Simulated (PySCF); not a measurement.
**C₂H₈B₃N₃O: a tour of settings**

Aim: see how C₂H₈B₃N₃O (`CB1NBNBN1C=O`) answers to the choice of functional, basis, grid and SCF options, and what happens with inputs that are wrong on purpose.

Computed with PySCF 2.14.0, with density-fitted response routines of our own, on a single molecule in the gas phase. Atoms are numbered from 0 throughout.

## 1. The starting structure

17 atoms, charge 0, multiplicity 1; geometry from: GFN2-xTB.

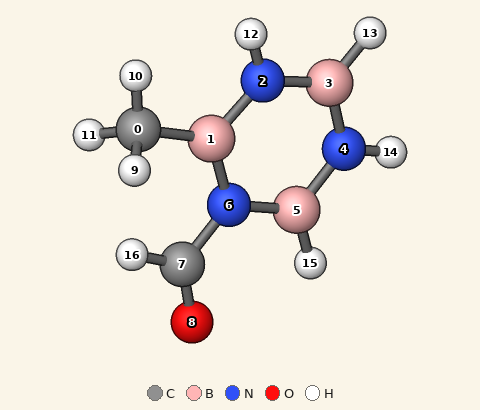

The starting geometry (carbon grey, boron pink, nitrogen blue, oxygen red, hydrogen white), atoms numbered.

## 2. NMR shieldings: PBE0/pcSseg-1

The job: settings as JSON, then the geometry in Å.

```
{"job": {"kind": "nmr", "xc": "PBE0", "basis": "pcSseg-1"}, "charge": 0, "multiplicity": 1}
C     -1.546219    -1.624708    -0.074263
B     -0.628529    -0.326237    -0.027888
N     -1.222131     0.956335    -0.035301
B     -0.502123     2.177212     0.004950
N      0.910268     2.070559     0.052377
B      1.600683     0.844705     0.064677
N      0.820150    -0.378854     0.024982
C      1.483658    -1.583841     0.040238
O      2.674167    -1.741833     0.104692
H     -1.399273    -2.259104     0.798167
H     -2.603337    -1.368926    -0.107449
H     -1.339846    -2.238940    -0.949175
H     -2.229578     1.003206    -0.071224
H     -1.047553     3.214371    -0.002245
H      1.454756     2.918870     0.078842
H      2.765988     0.799820     0.102402
H      0.801922    -2.450605    -0.013694
```

With the program's defaults for keys left out, this is: GIAO PBE0/pcSseg-1 NMR shielding, non-relativistic, gas phase.

Command:

```sh
$ OMP_NUM_THREADS=1 python probes_run.py task.json out
```

The driver reads the jobs from task.json and runs them one after another.

The log of the run:

```text
coarse grid: 14664 points
cycle   1  E = -394.5871267742  dE =  1.480e+00  |g| = 9.120e-01  |ddm| = 3.646e+00
cycle   2  E = -394.1800638219  dE =  4.071e-01  |g| = 1.718e+00  |ddm| = 1.959e+00
cycle   3  E = -394.7452661735  dE = -5.652e-01  |g| = 2.561e-01  |ddm| = 1.465e+00
cycle   4  E = -394.7585025881  dE = -1.324e-02  |g| = 7.726e-02  |ddm| = 2.312e-01
cycle   5  E = -394.7596116663  dE = -1.109e-03  |g| = 2.074e-02  |ddm| = 5.600e-02
cycle   6  E = -394.7597044059  dE = -9.274e-05  |g| = 4.596e-03  |ddm| = 1.487e-02
cycle   7  E = -394.7597088231  dE = -4.417e-06  |g| = 1.256e-03  |ddm| = 3.953e-03
final grid: 143200 points
cycle   8  E = -394.8100154872  dE = -3.381e-05  |g| = 1.449e-02  |ddm| = 3.237e-02
cycle   9  E = -394.8099215549  dE =  9.393e-05  |g| = 2.657e-02  |ddm| = 2.665e-02
cycle  10  E = -394.8100559064  dE = -1.344e-04  |g| = 3.203e-03  |ddm| = 1.846e-02
cycle  11  E = -394.8100579510  dE = -2.045e-06  |g| = 3.258e-04  |ddm| = 2.102e-03
cycle  12  E = -394.8100579684  dE = -1.735e-08  |g| = 1.716e-04  |ddm| = 3.039e-04
cycle  13  E = -394.8100579746  dE = -6.235e-09  |g| = 3.082e-05  |ddm| = 1.245e-04
cycle  14  E = -394.8100579748  dE = -2.096e-10  |g| = 1.162e-05  |ddm| = 2.964e-05
converged SCF energy = -394.8100579748

GIAO shielding tensors (ppm)
atom      isotropic    diamagn.    paramagn.     s11        s22        s33       span
  0 C      184.634     255.021     -70.388    181.194    181.981    190.727      9.534
  1 B       65.962     194.418    -128.456     28.631     59.183    110.070     81.439
  2 N      117.401     326.134    -208.734    -19.172    156.895    214.479    233.651
  3 B       72.805     196.769    -123.964     46.268     57.024    115.123     68.854
  4 N      120.404     324.432    -204.029    -27.772    148.658    240.326    268.098
  5 B       72.185     196.428    -124.243     39.503     57.660    119.392     79.889
  6 N       67.305     332.739    -265.434    -41.708     29.780    213.841    255.549
  7 C       13.230     245.126    -231.896    -87.646     41.715     85.620    173.266
  8 O     -183.623     398.228    -581.851   -590.034   -304.153    343.317    933.352
  9 H       30.883      31.281      -0.398     26.479     28.958     37.212     10.733
 10 H       31.431      31.412       0.019     26.869     30.121     37.303     10.434
 11 H       30.871      31.272      -0.401     26.483     28.936     37.193     10.710
 12 H       25.905      32.815      -6.910     21.246     27.397     29.072      7.826
 13 H       26.994      29.400      -2.406     24.287     27.553     29.141      4.853
 14 H       25.504      29.317      -3.813     21.122     25.447     29.944      8.821
 15 H       26.089      31.153      -5.064     22.587     27.212     28.469      5.882
 16 H       22.594      29.357      -6.762     17.283     22.856     27.644     10.361
```

Wall time 26 s (1 thread of Arm Neoverse V2, shared host); peak memory 0.85 GiB.

Shifts follow as δ = σ(reference) − σ, with reference shieldings (ppm) from runs at the same level and on the same kind of geometry: ¹H TMS 31.72, ¹³C TMS 186.9, ¹⁵N NH3 267.7, ¹⁷O H2O 336.1, ¹¹B BF3·OEt2 100.1. The references are single molecules in the gas phase, so shifts against H2O, NH3, PH3, H3PO4 or CFCl3 are not on the usual liquid scales and can be off by tens of ppm. Atoms listed in one row are averaged.

| atoms | environment | σ (ppm) | δ (ppm) | δ scaled to CDCl3 |
| --- | --- | --- | --- | --- |
| C7 | amide carbonyl carbon | 13.2 | 173.7 | 167.6 |
| C0 | methyl carbon bonded to B | 184.6 | 2.3 | 0.3 |
| H16 | hydrogen on an amide carbonyl carbon | 22.59 | 9.12 | 8.71 |
| H14 | hydrogen on a nitrogen bonded to 2 B, in a 6-membered ring | 25.50 | 6.21 | – |
| H12 | hydrogen on a nitrogen bonded to 2 B, in a 6-membered ring | 25.90 | 5.81 | – |
| H15 | hydrogen on a boron bonded to 2 N, in a 6-membered ring | 26.09 | 5.63 | – |
| H13 | hydrogen on a boron bonded to 2 N, in a 6-membered ring | 26.99 | 4.72 | – |
| H9, H10, H11 | hydrogen on a methyl carbon bonded to B | 31.06 | 0.66 | 0.72 |
| B1 | boron bonded to C, 2 N, in a 6-membered ring | 66.0 | 34.1 | – |
| B5 | boron bonded to 2 N, H, in a 6-membered ring | 72.2 | 27.9 | – |
| B3 | boron bonded to 2 N, H, in a 6-membered ring | 72.8 | 27.3 | – |
| N6 | amide-type nitrogen | 67.3 | 200.4 | – |
| N2 | nitrogen bonded to 2 B, H, in a 6-membered ring | 117.4 | 150.3 | – |
| N4 | nitrogen bonded to 2 B, H, in a 6-membered ring | 120.4 | 147.3 | – |
| O8 | amide-type carbonyl oxygen | -183.6 | 519.7 | – |

The scaled column applies a straight-line fit of computed shieldings to shifts measured in CDCl3 (root-mean-square error 0.16 ppm for H, 1.9 ppm for C).

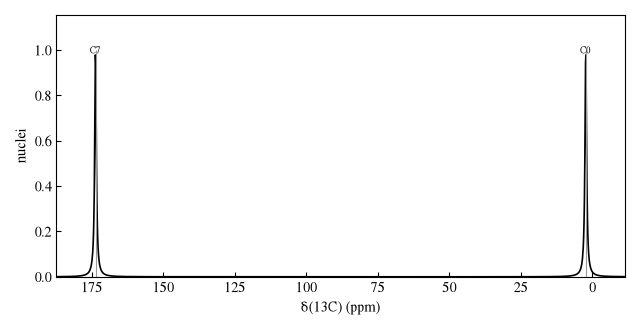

¹³C lines at the computed shifts, without couplings. Lines are broadened to a width of 0.69 ppm (Lorentzian).

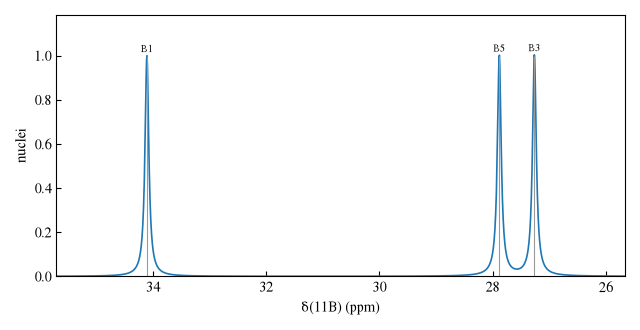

¹¹B lines at the computed shifts, without couplings. Lines are broadened to a width of 0.08 ppm (Lorentzian).

Charges from the same density, by scheme (e):

| atoms | Mulliken | IAO | Hirshfeld | ESP fit |
| --- | --- | --- | --- | --- |
| C0 | -0.56 | -0.58 | -0.20 | -0.73 |
| B1 | 0.54 | 0.34 | 0.21 | 0.61 |
| N2 | -0.52 | -0.45 | -0.22 | -0.74 |
| B3 | 0.33 | 0.20 | 0.17 | 0.51 |
| N4 | -0.52 | -0.45 | -0.22 | -0.72 |
| B5 | 0.34 | 0.21 | 0.17 | 0.43 |
| N6 | -0.65 | -0.33 | -0.15 | -0.28 |
| C7 | 0.42 | 0.34 | 0.16 | 0.37 |
| O8 | -0.39 | -0.43 | -0.25 | -0.46 |

ESP fit charges:

C0 -0.73; B1 0.61; N2 -0.74; B3 0.51; N4 -0.72; B5 0.43; N6 -0.28; C7 0.37; O8 -0.46; H9 0.17; H10 0.17; H11 0.17; H12 0.35; H13 -0.13; H14 0.34; H15 -0.10; H16 0.04

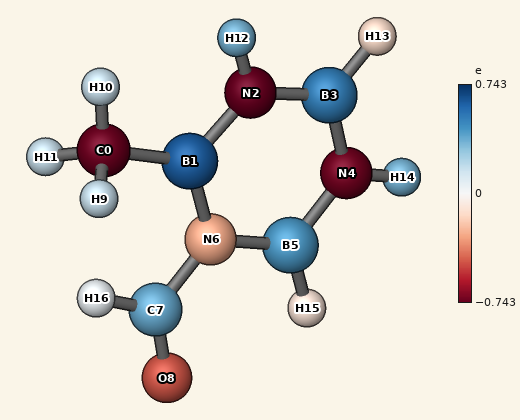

ESP fit charges, as colours on the atoms.

Mayer bond orders: C0–B1 1.02, B1–N2 1.19, N2–B3 1.15, B3–N4 1.15, N4–B5 1.20, B5–N6 0.99, N6–C7 1.06, C7–O8 1.98, N6–B1 1.02.

Ring of atoms B1, N2, B3, N4, B5, N6: NICS(0) -2.0, NICS(1) -3.0, NICS(1)zz -3.2 ppm (means of both faces).

## 3. Excited states and response: PBE0/def2-SVPD

Same as in step 2 but for these lines:

```diff
@@ -1,2 +1,2 @@
-{"job": {"kind": "nmr", "xc": "PBE0", "basis": "pcSseg-1"}, "charge": 0, "multiplicity": 1}
+{"job": {"kind": "uv", "xc": "PBE0", "basis": "def2-SVPD", "nstates": 6, "ntriplets": 2}, "charge": 0, "multiplicity": 1}
 C     -1.546219    -1.624708    -0.074263
```

Method: TDDFT PBE0/def2-SVPD, vertical, gas phase, core orbitals frozen in the response.

The log of the run:

```text
coarse grid: 14664 points
cycle   1  E = -394.3718222901  dE =  1.407e+00  |g| = 8.826e-01  |ddm| = 1.035e+01
cycle   2  E = -393.9617798134  dE =  4.100e-01  |g| = 1.691e+00  |ddm| = 4.448e+00
cycle   3  E = -394.5259946510  dE = -5.642e-01  |g| = 2.488e-01  |ddm| = 3.034e+00
cycle   4  E = -394.5387864074  dE = -1.279e-02  |g| = 7.540e-02  |ddm| = 5.662e-01
cycle   5  E = -394.5399102574  dE = -1.124e-03  |g| = 2.023e-02  |ddm| = 1.935e-01
cycle   6  E = -394.5400036755  dE = -9.342e-05  |g| = 4.022e-03  |ddm| = 4.717e-02
cycle   7  E = -394.5400072116  dE = -3.536e-06  |g| = 1.100e-03  |ddm| = 1.063e-02
final grid: 143200 points
cycle   8  E = -394.5896321662  dE = -4.009e-05  |g| = 1.364e-02  |ddm| = 4.170e-01
cycle   9  E = -394.5895451551  dE =  8.701e-05  |g| = 2.499e-02  |ddm| = 5.924e-02
cycle  10  E = -394.5896697829  dE = -1.246e-04  |g| = 3.093e-03  |ddm| = 3.552e-02
cycle  11  E = -394.5896717766  dE = -1.994e-06  |g| = 3.196e-04  |ddm| = 5.402e-03
cycle  12  E = -394.5896717936  dE = -1.701e-08  |g| = 1.655e-04  |ddm| = 1.705e-03
cycle  13  E = -394.5896717996  dE = -6.065e-09  |g| = 3.041e-05  |ddm| = 4.952e-04
cycle  14  E = -394.5896717999  dE = -2.281e-10  |g| = 1.025e-05  |ddm| = 1.270e-04
converged SCF energy = -394.5896717999

Static polarisability (au): isotropic 85.711, principal 56.788 94.842 105.504

Singlet excitations
state   eV       nm        f      main configurations
  1   4.7515    260.9   0.00053   H->L 0.89, H->L+4 0.10
  2   6.4009    193.7   0.05418   H-2->L 0.75, H-1->L 0.16
  3   6.5924    188.1   0.23379   H-1->L 0.74, H-2->L 0.18
  4   6.6361    186.8   0.00217   H->L+2 0.88, H->L+4 0.09
  5   6.9306    178.9   0.00030   H->L+4 0.57, H-3->L 0.20, H->L+2 0.11
  6   6.9844    177.5   0.03202   H->L+1 0.89

Triplet excitations (Tamm-Dancoff, eV): 4.2420 5.2740
```

Run time: 48 s. Hardware: 1 thread of Arm Neoverse V2, shared host; peak memory 0.96 GiB.

The orbitals next to the gap, with their largest atomic shares:

| orbital | eV | atoms |
| --- | --- | --- |
| HOMO−3 | -9.46 | C0 19 %, B5 17 %, B1 14 % |
| HOMO−2 | -8.64 | N2 38 %, N4 30 %, B5 8 % |
| HOMO−1 | -8.53 | N6 35 %, O8 25 %, N4 11 % |
| HOMO | -7.65 | O8 66 %, C7 13 %, H16 7 % |
| LUMO | -0.99 | C7 20 %, O8 16 %, B3 15 % |
| LUMO+1 | 0.12 | B1 28 %, B3 24 %, H12 9 % |
| LUMO+2 | 0.18 | B1 24 %, B5 19 %, N6 12 % |

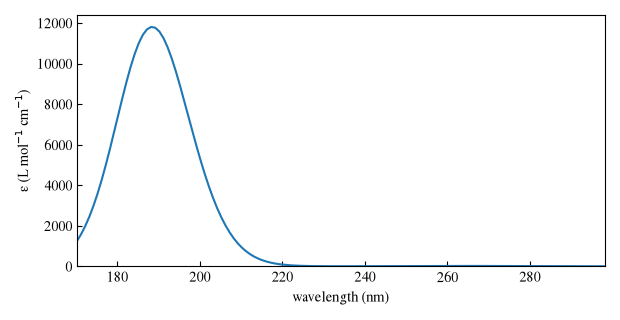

Absorption spectrum: each of the 6 states is a Gaussian band of 0.4 eV half-width at 1/e. Beyond the last state computed it falls off for lack of states.

Ground-state properties from the same run:

| property | computed |
| --- | --- |
| dipole moment (D) | 4.03 |
| polarisability (Å³) | 12.70 |
| HOMO–LUMO gap (eV) | 6.67 |
| −ε(HOMO) (eV) | 7.65 |

## 4. NMR shieldings: LC-wPBE/LANL2DZ

Same as in step 3 but for these lines:

```diff
@@ -1,2 +1,2 @@
-{"job": {"kind": "uv", "xc": "PBE0", "basis": "def2-SVPD", "nstates": 6, "ntriplets": 2}, "charge": 0, "multiplicity": 1}
+{"job": {"kind": "nmr", "xc": "LC-wPBE", "basis": "LANL2DZ", "pop": false, "scf": {"max_cycle": 1}}, "charge": 0, "multiplicity": 1}
 C     -1.546219    -1.624708    -0.074263
```

With the program's defaults for keys left out, this is: GIAO LC-wPBE/LANL2DZ NMR shielding, non-relativistic, gas phase.

The log of the run:

```text
final grid: 143200 points
cycle   1  E = -394.7634020217  dE =  2.224e+00  |g| = 9.346e-01  |ddm| = 4.279e+00
SCF not converged, last energy = -394.7634020217
```

Run time: 4 s. Hardware: 1 thread of Arm Neoverse V2, shared host.

**What went wrong.** The cap of 1 cycle ended the SCF at a gradient of 9.3e-01. Cure: raise the cap. Numbers printed on the way are no properties of the molecule.

## 5. Ultraviolet spectrum: revPBE/ANO-RCC-VDZP

Same as in step 4 but for these lines:

```diff
@@ -1,2 +1,2 @@
-{"job": {"kind": "nmr", "xc": "LC-wPBE", "basis": "LANL2DZ", "pop": false, "scf": {"max_cycle": 1}}, "charge": 0, "multiplicity": 1}
+{"job": {"kind": "uv", "xc": "revPBE", "basis": "ANO-RCC-VDZP", "nstates": 1, "ntriplets": 0, "tda": false, "grid": 4}, "charge": 0, "multiplicity": 1}
 C     -1.546219    -1.624708    -0.074263
```

With the program's defaults for keys left out, this is: TDDFT revPBE/ANO-RCC-VDZP, vertical, gas phase, core orbitals frozen in the response.

The log of the run:

```text
coarse grid: 14664 points
cycle   1  E = -395.0810270080  dE =  1.238e+00  |g| = 1.026e+00  |ddm| = 5.863e+00
cycle   2  E = -393.8431502487  dE =  1.238e+00  |g| = 2.537e+00  |ddm| = 3.679e+00
cycle   3  E = -395.2459600823  dE = -1.403e+00  |g| = 5.421e-01  |ddm| = 3.194e+00
cycle   4  E = -395.3104999340  dE = -6.454e-02  |g| = 1.584e-01  |ddm| = 6.888e-01
cycle   5  E = -395.3147460585  dE = -4.246e-03  |g| = 7.098e-02  |ddm| = 1.757e-01
cycle   6  E = -395.3158660529  dE = -1.120e-03  |g| = 1.426e-02  |ddm| = 6.691e-02
cycle   7  E = -395.3159120029  dE = -4.595e-05  |g| = 4.386e-03  |ddm| = 1.560e-02
cycle   8  E = -395.3159166339  dE = -4.631e-06  |g| = 1.411e-03  |ddm| = 5.241e-03
final grid: 379080 points
cycle   9  E = -395.3020571697  dE = -2.466e-05  |g| = 2.293e-02  |ddm| = 7.304e-02
cycle  10  E = -395.3013316091  dE =  7.256e-04  |g| = 6.306e-02  |ddm| = 7.655e-02
cycle  11  E = -395.3021581334  dE = -8.265e-04  |g| = 7.550e-03  |ddm| = 5.991e-02
cycle  12  E = -395.3021707784  dE = -1.264e-05  |g| = 1.096e-03  |ddm| = 7.108e-03
cycle  13  E = -395.3021710248  dE = -2.464e-07  |g| = 3.703e-04  |ddm| = 1.210e-03
cycle  14  E = -395.3021710553  dE = -3.051e-08  |g| = 8.133e-05  |ddm| = 3.813e-04
cycle  15  E = -395.3021710569  dE = -1.619e-09  |g| = 3.027e-05  |ddm| = 1.106e-04
cycle  16  E = -395.3021710571  dE = -1.818e-10  |g| = 1.038e-05  |ddm| = 3.212e-05
converged SCF energy = -395.3021710571

Static polarisability (au): isotropic 81.598, principal 48.257 92.118 104.418

Singlet excitations
state   eV       nm        f      main configurations
  1   4.1824    296.4   0.00015   H->L 1.00
```

Run time: 2 min. Hardware: 1 thread of Arm Neoverse V2, shared host; peak memory 0.76 GiB.

Key values: HOMO -5.77 eV, LUMO -1.71 eV; lowest singlet 4.18 eV.

[end of part 1 of 2]
